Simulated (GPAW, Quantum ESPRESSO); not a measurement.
# CdF2 (Fm-3m): the F K absorption edge, part 3 of 5

Aim: the F K edge of CdF2 (Fm-3m) by two routes, a Lanczos recursion (XSpectra) and a sum over empty bands (GPAW), to see which features are robust.

Quantum ESPRESSO 7.5 and GPAW 26.7.0; core-hole supercells, plane-wave PAW PBE.

So far. Step 8 (Spectrum with FCH, F atom 2 (Quantum ESPRESSO)): The hole costs E(hole) − E(ground) = 684.40 eV, and the lowest empty level of the hole cell lies at 7.77 eV, which puts the zero at 692.18 eV. One term is added: -9.97 eV, since the hole is spin-paired here and a spin-polarised one costs that much less in the free atom (computed apart). The photon energy is then 682.21 eV. The functional and the charged cell's background leave an error of a few eV in such absolute values.

### Step 9. Another broadening

Level of this step: X-ray absorption near-edge structure, plane-wave PAW PBE, one-electron final states by a Lanczos continued fraction (Quantum ESPRESSO).

The final state's lifetime shortens with energy, so measured features broaden above the edge; the saved Lanczos coefficients are redrawn with a width that grows.

xspectra_plot.in

```
&input_xspectra
   calculation='xanes_dipole', edge='K'
   prefix='x', outdir='tmp', xiabs=2, xe0=6.3548
   xonly_plot=.true., x_save_file='xanes.sav'
   xniter=3000, xcheck_conv=20, xerror=0.005
   xcoordcrys=.false., xepsilon(1)=1, xepsilon(2)=0, xepsilon(3)=0
/
&plot
   xnepoint=413, xemin=-10, xemax=45, terminator=.true., cut_occ_states=.true.
   gamma_mode='variable', gamma_energy(1)=4, gamma_energy(2)=25, gamma_value(1)=0.3, gamma_value(2)=2.5
/
&pseudos
   filecore='../F.wfc'
/
&cut_occ
   cut_desmooth=0.1, cut_stepl=0.05, cut_stepu=0.05, cut_ierror=1e-5
/
4 4 4 0 0 0
```

On the command line:

```console
OMP_NUM_THREADS=1 xspectra.x -in xspectra_plot.in > xspectra_plot.out
```

Numbers of over 12 decimals in the logs are rounded to 6 here.

The log of the run:

```text
     [... banner and references ...]
Reading input_file
     -------------------------------------------------------------------------

     calculation: xanes_dipole

     xonly_plot: TRUE
        => only the spectrum plot

     main plot parameters:
        cut_occ_states: TRUE
        gamma_mode:  variable
        -> first, constant up to point ( 4.00, 0.30) [eV]
        -> then, linear up to point (25.00, 2.50) [eV]
        -> finally, constant up to xemax
        xemin [eV]: -10.00
        xemax [eV]:  45.00
        xnepoint:  413
[...]
xemin [eV]: -10.00
        xemax [eV]:  45.00
        xnepoint:  413
        energy-dependent broadening parameter:
         -> first, constant up to point ( 4.00, 0.30) [eV]
         -> then, linear up to point (25.00, 2.50) [eV]
         -> finally, constant up to xemax
        Core level energy [eV]:  -696.7
         (from electron binding energy of neutral atoms in X-ray data booklet)

     Cross-section successfully written in xanes.dat

     -------------------------------------------------------------------------
                                END JOB XSpectra
     -------------------------------------------------------------------------
[key lines of the parts left out:]
Fermi level [eV]:   4.9353
```

It took 3 s on 1 MPI rank of Arm Neoverse N1, shared host; peak memory 0.04 GiB.

With a Lorentzian half width 0.3 eV up to 4 eV, rising linearly to 2.5 eV at 25 eV (counted from xe0, 1.4 eV below the zero used here), the maxima are 3.9 eV (1.93), 7.0 eV (1.33), 9.8 eV (1.54) and 18.6 eV (1.26).

### Step 10. Supercell with XCH, F atom 2 (Quantum ESPRESSO)

The holes are 6.6 Å apart. The excited electron is kept in the cell, where it fills the lowest empty states and screens the hole.

Changed against the first core-hole run: core hole to XCH.

scf.in

```
&control
   calculation='scf', prefix='x', pseudo_dir='../pp', outdir='tmp', tprnfor=.true.
/
&system
   ibrav=0, nat=18, ntyp=3, nbnd=97
   ecutwfc=57, ecutrho=560
   occupations='smearing', smearing='gaussian', degauss=0.003
/
&electrons
   conv_thr=1.8e-07, electron_maxstep=120
   mixing_beta=0.5
/
ATOMIC_SPECIES
Cd 1.0 Cd.pbe-n-kjpaw.UPF
F0 1.0 F.pbe-n-kjpaw-1sch.UPF
F 1.0 F.pbe-n-kjpaw.UPF
CELL_PARAMETERS angstrom
  -2.69400000 -2.69400000 -5.38800000
  -2.69400000 -2.69400000 5.38800000
  -2.69400000 5.38800000 2.69400000
ATOMIC_POSITIONS crystal
Cd   0.00000000 0.00000000 0.00000000
Cd   0.66666667 0.00000000 0.33333333
Cd   0.50000000 0.50000000 0.00000000
Cd   0.33333333 0.00000000 0.66666667
Cd   0.16666667 0.50000000 0.33333333
Cd   0.83333333 0.50000000 0.66666667
F0   0.87500000 0.62500000 0.00000000
F    0.54166667 0.62500000 0.33333333
F    0.37500000 0.12500000 0.00000000
F    0.20833333 0.62500000 0.66666667
F    0.04166667 0.12500000 0.33333333
F    0.70833333 0.12500000 0.66666667
F    0.62500000 0.87500000 0.00000000
F    0.29166667 0.87500000 0.33333333
F    0.12500000 0.37500000 0.00000000
F    0.95833333 0.87500000 0.66666667
F    0.79166667 0.37500000 0.33333333
F    0.45833333 0.37500000 0.66666667
K_POINTS automatic
4 3 4 0 0 0
```

On the command line:

```console
OMP_NUM_THREADS=1 mpirun --oversubscribe --bind-to none -np 4 pw.x -nk 4 -in scf.in > scf.out
```

The log of the run:

```text
     [... banner and references ...]
[banner, memory and clock lines left out]
using ibrav=0 with symmetry is DISCOURAGED, use correct ibrav instead

     G-vector sticks info

     bravais-lattice index     =            0
     lattice parameter (alat)  =      12.4702  a.u.
     unit-cell volume          =    1583.3270 (a.u.)^3
     number of atoms/cell      =           18
     number of atomic types    =            3
     number of electrons       =       157.00
     number of Kohn-Sham states=           97
     kinetic-energy cutoff     =      57.0000  Ry
     charge density cutoff     =     560.0000  Ry
     scf convergence threshold =      1.8E-07
     mixing beta               =       0.5000
     number of iterations used =            8  plain     mixing
     Exchange-correlation= SLA  PW   PBX  PBC
                           (   1   4   3   4   0   0   0)

     celldm(1)=  12.470162  celldm(2)=   0.000000  celldm(3)=   0.000000
     celldm(4)=   0.000000  celldm(5)=   0.000000  celldm(6)=   0.000000

     crystal axes: (cart. coord. in units of alat)
               a(1) = (  -0.408248  -0.408248  -0.816497 )
               a(2) = (  -0.408248  -0.408248   0.816497 )
               a(3) = (  -0.408248   0.816497   0.408248 )

     reciprocal axes: (cart. coord. in units 2 pi/alat)
               b(1) = ( -1.020621 -0.204124 -0.612372 )
               b(2) = ( -0.612372 -0.612372  0.612372 )
               b(3) = ( -0.816497  0.816497  0.000000 )

     PseudoPot. #1 for Cd:     Pseudo is Projector augmented-wave + core cor, Zval = 12.0

     ../pp/F.pbe-n-kjpaw-1sch.UPF
     Pseudo is Projector augmented-wave + core cor, Zval =  8.0
[...]
iteration # 10     ecut=    57.00 Ry     beta= 0.50
     Davidson diagonalization with overlap
     ethr =  1.95E-10,  avg # of iterations =  3.8

     End of self-consistent calculation

          k =-0.0000 0.0000 0.0000 ( 11449 PWs)   bands (ev):

   -23.9254 -15.8130 -15.4133 -15.3959 -15.3873 -15.3699 -15.3652 -15.1719
   -15.1578 -15.1116 -15.1113 -14.7740  -5.4653  -5.4629  -5.4551  -0.6154
    -0.6134  -0.6046  -0.3736  -0.3668  -0.2675  -0.2165  -0.1652  -0.1240
[...]
12.0409  12.0778  12.4328  12.8645  13.6969  14.5855  14.9314  15.0348
    15.4603  15.9801  16.1359  16.9714  16.9934  17.4191  17.4282  17.4712
    17.7331

     [... bands of 16 further k-points ...]

     the Fermi energy is     9.4340 ev

!    total energy              =   -3018.17374086 Ry
     total all-electron energy =    -69483.546632 Ry
     estimated scf accuracy    <       0.00000013 Ry
     smearing contrib. (-TS)   =      -0.00021570 Ry
     internal energy E=F+TS    =   -3018.17352516 Ry

     The total energy is F=E-TS. E is the sum of the following terms:
     one-electron contribution =    -356.26976718 Ry
     hartree contribution      =     321.28468666 Ry
     xc contribution           =    -255.64099390 Ry
     ewald contribution        =    -885.48650716 Ry
     one-center paw contrib.   =   -1842.06094359 Ry

     convergence has been achieved in  10 iterations

     Forces acting on atoms (cartesian axes, Ry/au):

     atom    1 type  1   force =    -0.04237975   -0.04237975    0.04185593
     atom    2 type  1   force =    -0.00074426   -0.00021812    0.00074645
     atom    3 type  1   force =     0.04244143    0.04244143    0.04139666
[...]
atom   17 type  3   force =    -0.00071097   -0.02229324    0.00053164
     atom   18 type  3   force =    -0.02229324   -0.00071097    0.00053164

     Total force =     0.156388     Total SCF correction =     0.000268

     XML data file, charge density, pseudopotentials, collected wavefunctions
```

The job ended after 5 min (4 MPI ranks; peak memory 0.6 GiB).

Energy with the hole: -945371.813 eV, cores included.

### Step 11. Excitation energy, F atom 2 (Quantum ESPRESSO)

With the excited electron kept in the cell the system stays neutral, and the energy difference is an excitation energy by itself. In a small cell that electron takes up a good share of the lowest empty band, or all of one, which shifts the value from the true onset.

The total-energy difference is 693.28 eV. With the free-atom term of -9.97 eV for this edge, the photon energy is 683.31 eV.

### Step 12. The field without a hole (GPAW)

The second program starts from its own ground state, on the same cell and functional.

scf.py

```python
import numpy as np
from ase import Atoms
from ase.parallel import parprint, paropen
from gpaw import GPAW, PW, FermiDirac, Mixer, MixerDif, setup_paths
from gpaw.test import gen
setup_paths.insert(0, '.')
gen('F', name='nch1s', xcname='PBE', corehole=(1, 0, 0), write_xml=True)
from gpaw.mpi import world
world.barrier()

atoms = Atoms('CdF2',
    cell=[[0, 2.694, 2.694],
     [2.694, 0, 2.694],
     [2.694, 2.694, 0]],
    scaled_positions=[[0, 0, 0],
     [0.75, 0.75, 0.75],
     [0.25, 0.25, 0.25]],
    pbc=True)
atoms.calc = calc = GPAW(legacy_gpaw=True, mode=PW(500, force_complex_dtype=True), xc='PBE', setups={1: 'nch1s'},
    kpts={'size': (8, 8, 8), 'gamma': True}, occupations=FermiDirac(0.05),
    charge=0, mixer=Mixer(0.1, 5, 50), maxiter=150,
    convergence={'density': 0.0001, 'eigenstates': 1e-6}, txt='scf.txt')
energy = atoms.get_potential_energy() + calc.get_reference_energy()
ef = calc.get_fermi_level()
out = dict(energy=energy, fermi=ef, forces=atoms.get_forces().tolist())
parprint(f'all-electron energy {energy:.4f} eV, Fermi level {ef:.4f} eV')
ev = np.array([[calc.get_eigenvalues(k, s) for k in range(len(calc.get_ibz_k_points()))] for s in range(calc.get_number_of_spins())])
out['homo'], out['lumo'], out['counts'] = ev[ev < ef].max(), ev[ev > ef].min(), sorted(set((ev < ef).sum((0, 2)).tolist()))
out['filled'] = (ev[:, 0] < ef).sum(1).tolist()
import json
with paropen('out.json', 'w') as f:
    json.dump(out, f)
```

On the command line:

```console
OMP_NUM_THREADS=1 mpirun -n 4 gpaw python scf.py
```

The log of the run:

```text
Input parameters:
  convergence: {density: 0.0001,
                eigenstates: 1e-06}
  kpts: {gamma: True,
         size: (8, 8, 8)}
  maxiter: 150
  mixer: {backend: pulay,
          beta: 0.1,
          method: separate,
          nmaxold: 5,
          weight: 50}
  mode: {ecut: 500.0,
         force_complex_dtype: True,
         name: pw}
  occupations: {fixmagmom: False,
                name: fermi-dirac,
[...]
2s(2) :    -1.098729     1.064204
*s    :    -0.098729
2p(5) :    -0.408283     0.779362
*p    :     0.591717
*d    :     0.000000
--------------------------------

Diagonalizing with gridspacing h=0.050

state   all-electron     PAW
-------------------------------
2s:      -1.098729    -1.100423
2p:      -0.408283    -0.410405
*d:                    0.052031
*f:                    0.079032
-------------------------------
all-electron energy -157612.0397 eV, Fermi level 3.3342 eV
[key lines of the parts left out:]
Converged after 12 iterations.
Dipole moment: (0.000000, 0.000000, 0.000000) |e|*Ang
Free energy:    -10.759661
Fermi level: 3.33422
```

The mesh shows a gap of 3.07 eV, so the hole is first treated in a charged cell, without the excited electron.

### Step 13. Spectrum without a core hole, F atom 2 (GPAW)

Without a hole the spectrum is the empty density of states of the right symmetry on the absorber, weighted by matrix elements. It needs only the small cell and serves as the baseline. The data set with a hole of occupation 0 only carries the core orbital.

xas.py

```python
import numpy as np
from ase import Atoms
from ase.parallel import parprint, paropen
from gpaw import GPAW, PW, FermiDirac, Mixer, MixerDif, setup_paths
from gpaw.test import gen
setup_paths.insert(0, '.')
gen('F', name='nch1s', xcname='PBE', corehole=(1, 0, 0), write_xml=True)
from gpaw.mpi import world
world.barrier()

atoms = Atoms('CdF2',
    cell=[[0, 2.694, 2.694],
     [2.694, 0, 2.694],
     [2.694, 2.694, 0]],
    scaled_positions=[[0, 0, 0],
     [0.75, 0.75, 0.75],
     [0.25, 0.25, 0.25]],
    pbc=True)
atoms.calc = calc = GPAW(legacy_gpaw=True, mode=PW(500, force_complex_dtype=True), xc='PBE', setups={1: 'nch1s'},
    kpts={'size': (8, 8, 8), 'gamma': True}, occupations=FermiDirac(0.02),
    charge=0, mixer=Mixer(0.1, 5, 50), maxiter=150,
    convergence={'density': 0.0001, 'eigenstates': 1e-6}, txt='scf.txt')
energy = atoms.get_potential_energy() + calc.get_reference_energy()
ef = calc.get_fermi_level()
out = dict(energy=energy, fermi=ef, forces=atoms.get_forces().tolist())
parprint(f'all-electron energy {energy:.4f} eV, Fermi level {ef:.4f} eV')
ev = np.array([[calc.get_eigenvalues(k, s) for k in range(len(calc.get_ibz_k_points()))] for s in range(calc.get_number_of_spins())])
out['homo'], out['lumo'], out['counts'] = ev[ev < ef].max(), ev[ev > ef].min(), sorted(set((ev < ef).sum((0, 2)).tolist()))
out['filled'] = (ev[:, 0] < ef).sum(1).tolist()

from ase.units import Ha
from gpaw.xas import dipole_matrix_elements
nb = int(calc.get_number_of_electrons() / 2) + 27
top = nb
nscf = calc.fixed_density(kpts={'size': (7, 7, 7), 'gamma': True},
    convergence={'eigenstates': 1.0}, txt='nscf.txt')
nscf.diagonalize_full_hamiltonian(nbands=nb)
cell = atoms.cell.array
ops = [cell.T @ U.T @ np.linalg.inv(cell.T) for U in nscf.wfs.kd.symmetry.op_scc]
filled = [13]  # bands filled in the ground state, by spin
E = np.arange(-25, 34, 0.1)
fwhm = np.interp(E, [4, 25], [0.9, 3.5])
Y, X, zero, highest = 0, 0, 1e9, 1e9
for spin in range(nscf.get_number_of_spins()):
    wfs = nscf.wfs
    mine = wfs.bd.get_slice()  # this rank's bands
    A = dipole_matrix_elements(wfs.setups[1])
    eps = np.zeros((wfs.kd.nibzkpts, nb))
    d = np.zeros((3, A.shape[1], wfs.kd.nibzkpts, nb), complex)
    for kpt in wfs.kpt_u:
        if kpt.s == spin and 1 in kpt.P_ani:
            eps[kpt.k, mine] = kpt.eps_n * Ha
            d[:, :, kpt.k, mine] = (kpt.weight * wfs.nspins / 2) ** 0.5 * np.inner(A, kpt.P_ani[1])
    world.sum(eps)
    world.sum(d)
    T = np.einsum('amkn,bmkn->abkn', d, d.conj()).real
    T = sum(np.einsum('ai,ijkn,bj->abkn', R, T, R) for R in ops) / len(ops)
    empty = np.ones_like(eps, bool) & (np.arange(nb) >= filled[spin])
    zero, highest = min(zero, eps[empty].min()), min(highest, eps[:, top - 1].min())
    lines = [(eps, T, empty)] if spin == 0 else lines + [(eps, T, empty)]
for eps, T, empty in lines:
    f = np.einsum('aakn->akn', T).reshape(3, -1)
    x = eps.ravel() - zero
    w = np.interp(x, E, fwhm) / 2.35482
    g = np.exp(-0.5 * ((E[:, None] - x) / w) ** 2) / (w * (2 * np.pi) ** 0.5)
    Y = Y + (f * empty.ravel()) @ g.T
    X = X + (f * ~empty.ravel()) @ g.T
out.update(E=E.round(2).tolist(), xas=Y.tolist(), xes=X.tolist(), zero=zero, valid=highest - zero, nk=len(eps), nb=nb)
for i in range(0, len(E), 10):
    parprint(f'{E[i]:7.2f}', *(f'{v:10.3e}' for v in Y[:, i]))
import json
with paropen('out.json', 'w') as f:
    json.dump(out, f)
```

On the command line:

```console
OMP_NUM_THREADS=1 mpirun -n 4 gpaw python xas.py
```

The log of the run:

```text
Input parameters:
  convergence: {density: 0.0001,
                eigenstates: 1e-06}
  kpts: {gamma: True,
         size: (8, 8, 8)}
  maxiter: 150
  mixer: {backend: pulay,
          beta: 0.1,
          method: separate,
          nmaxold: 5,
          weight: 50}
  mode: {ecut: 500.0,
         force_complex_dtype: True,
         name: pw}
  occupations: {fixmagmom: False,
                name: fermi-dirac,
[...]
*p    :     0.591717
*d    :     0.000000
--------------------------------

Diagonalizing with gridspacing h=0.050

state   all-electron     PAW
-------------------------------
2s:      -1.098729    -1.100423
2p:      -0.408283    -0.410405
*d:                    0.052031
*f:                    0.079032
-------------------------------
all-electron energy -157612.0397 eV, Fermi level 2.5192 eV
[...]
32.00  4.647e-05  4.647e-05  4.647e-05
  33.00  5.021e-05  5.021e-05  5.021e-05
[key lines of the parts left out:]
Converged after 12 iterations.
Dipole moment: (0.000000, 0.000000, 0.000000) |e|*Ang
Free energy:    -10.759661
Fermi level: 2.51921
```

The F K spectrum, F atom 2, no core hole (energy from the lowest empty level; intensity scaled to a mean of 1 over the first 20 eV):

| E (eV) | intensity |
| --- | --- |
| -2.0 | 0.00 |
| -0.5 | 0.00 |
| 1.0 | 0.10 |
| 2.5 | 0.43 |
| 4.0 | 1.82 |
| 5.5 | 0.43 |
| 7.0 | 1.45 |
| 8.5 | 0.81 |
| 10.0 | 2.00 |
| 11.5 | 1.66 |
| 13.0 | 0.48 |
| 14.5 | 0.42 |
| 16.0 | 0.67 |
| 17.5 | 0.98 |
| 19.0 | 1.60 |
| 20.5 | 1.53 |
| 22.0 | 0.90 |
| 23.5 | 0.49 |
| 25.0 | 0.39 |
| 26.5 | 0.48 |
| 28.0 | 0.62 |
| 29.5 | 0.69 |
| 31.0 | 0.91 |

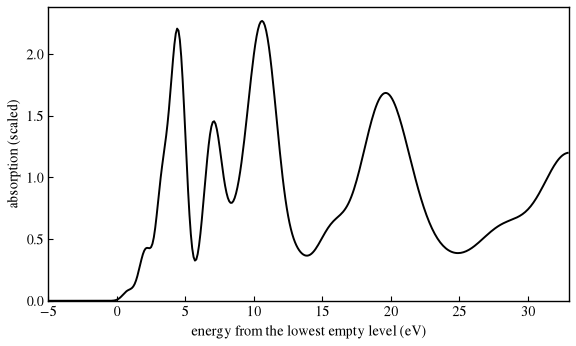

The F K edge, F atom 2, no core hole: main maxima at 4.4, 10.6 and 19.6 eV.

Main maxima below 24 eV (height): 4.4 eV (2.21), 7.1 eV (1.46), 10.6 eV (2.27) and 19.6 eV (1.69). 

The same matrix elements for filled bands give the F K emission of F atom 2 (ground-state approximation; energy from the lowest empty level, largest value 1):

| E (eV) | emission |
| --- | --- |
| -24.0 | 0.00 |
| -22.5 | 0.00 |
| -21.0 | 0.00 |
| -19.5 | 0.00 |
| -18.0 | 0.00 |
| -16.5 | 0.00 |
| -15.0 | 0.00 |
| -13.5 | 0.00 |
| -12.0 | 0.00 |
| -10.5 | 0.00 |
| -9.0 | 0.03 |
| -7.5 | 0.12 |
| -6.0 | 0.33 |
| -4.5 | 0.59 |
| -3.0 | 0.54 |
| -1.5 | 0.00 |
| 0.0 | 0.00 |
| 1.5 | 0.00 |
| 3.0 | 0.00 |

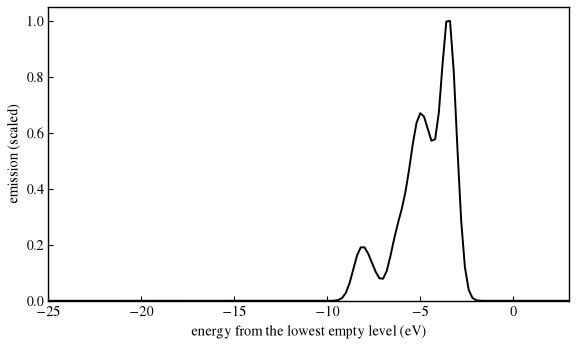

X-ray emission from the filled bands.

Emission maxima: -8.0 eV (0.19), -5.0 eV (0.67) and -3.4 eV (1.00).

### Step 14. Reference energy of the supercell (GPAW)

Total energies of two programs can't be mixed, so the cell and mesh of GPAW's hole run get a reference energy of their own.

Edit scf.py of step 12 so:

```diff
@@ -10,12 +10,27 @@
 
-atoms = Atoms('CdF2',
-    cell=[[0, 2.694, 2.694],
-     [2.694, 0, 2.694],
-     [2.694, 2.694, 0]],
+atoms = Atoms('Cd6F12',
+    cell=[[-2.694, -2.694, -5.388],
+     [-2.694, -2.694, 5.388],
+     [-2.694, 5.388, 2.694]],
     scaled_positions=[[0, 0, 0],
-     [0.75, 0.75, 0.75],
-     [0.25, 0.25, 0.25]],
+     [0.66666667, 0, 0.33333333],
+     [0.5, 0.5, 0],
+     [0.33333333, 0, 0.66666667],
+     [0.16666667, 0.5, 0.33333333],
+     [0.83333333, 0.5, 0.66666667],
+     [0.875, 0.625, 0],
+     [0.54166667, 0.625, 0.33333333],
+     [0.375, 0.125, 0],
+     [0.20833333, 0.625, 0.66666667],
+     [0.04166667, 0.125, 0.33333333],
+     [0.70833333, 0.125, 0.66666667],
+     [0.625, 0.875, 0],
+     [0.29166667, 0.875, 0.33333333],
+     [0.125, 0.375, 0],
+     [0.95833333, 0.875, 0.66666667],
+     [0.79166667, 0.375, 0.33333333],
+     [0.45833333, 0.375, 0.66666667]],
     pbc=True)
-atoms.calc = calc = GPAW(legacy_gpaw=True, mode=PW(500, force_complex_dtype=True), xc='PBE', setups={1: 'nch1s'},
-    kpts={'size': (8, 8, 8), 'gamma': True}, occupations=FermiDirac(0.05),
+atoms.calc = calc = GPAW(legacy_gpaw=True, mode=PW(500, force_complex_dtype=True), xc='PBE', setups={6: 'nch1s'},
+    kpts={'size': (4, 3, 4), 'gamma': True}, occupations=FermiDirac(0.02),
     charge=0, mixer=Mixer(0.1, 5, 50), maxiter=150,
```

On the command line:

```console
OMP_NUM_THREADS=1 mpirun -n 4 gpaw python scf.py
```

The log of the run:

```text
Input parameters:
  convergence: {density: 0.0001,
                eigenstates: 1e-06}
  kpts: {gamma: True,
         size: (4, 3, 4)}
  maxiter: 150
  mixer: {backend: pulay,
          beta: 0.1,
          method: separate,
          nmaxold: 5,
          weight: 50}
  mode: {ecut: 500.0,
         force_complex_dtype: True,
         name: pw}
  occupations: {fixmagmom: False,
                name: fermi-dirac,
[...]
2s(2) :    -1.098729     1.064204
*s    :    -0.098729
2p(5) :    -0.408283     0.779362
*p    :     0.591717
*d    :     0.000000
--------------------------------

Diagonalizing with gridspacing h=0.050

state   all-electron     PAW
-------------------------------
2s:      -1.098729    -1.100423
2p:      -0.408283    -0.410405
*d:                    0.052031
*f:                    0.079032
-------------------------------
all-electron energy -945672.2782 eV, Fermi level 2.5205 eV
[key lines of the parts left out:]
Converged after 12 iterations.
Dipole moment: (-0.000000, -0.000000, -0.000000) |e|*Ang
Free energy:    -64.598649
Fermi level: 2.52050
```

Reference energy: -945672.278 eV with the cores included.

(Part 3 of 5 ends here.)

[Banner, clock and machine lines of the logs are left out without a mark of their own.]

[Logs are printed without paths, hosts, clocks, repeated set-up lines and the standing remarks that a program may print on its own settings, such as how far it seeks lower states.]

[Hosts, paths, dates, database ids (printed as entryN), source tags and the programs' standing remarks are cut or masked in the printed files.]

[Lists of maxima count a maximum above −3 eV only where it reaches 4 % of the highest in the window and stands out from its surroundings by 2 % of it (1.5 % where it reaches 55 %); shoulders and weaker maxima are passed over, and of the rest the first, up to two pre-edge ones and the few strongest are named.]
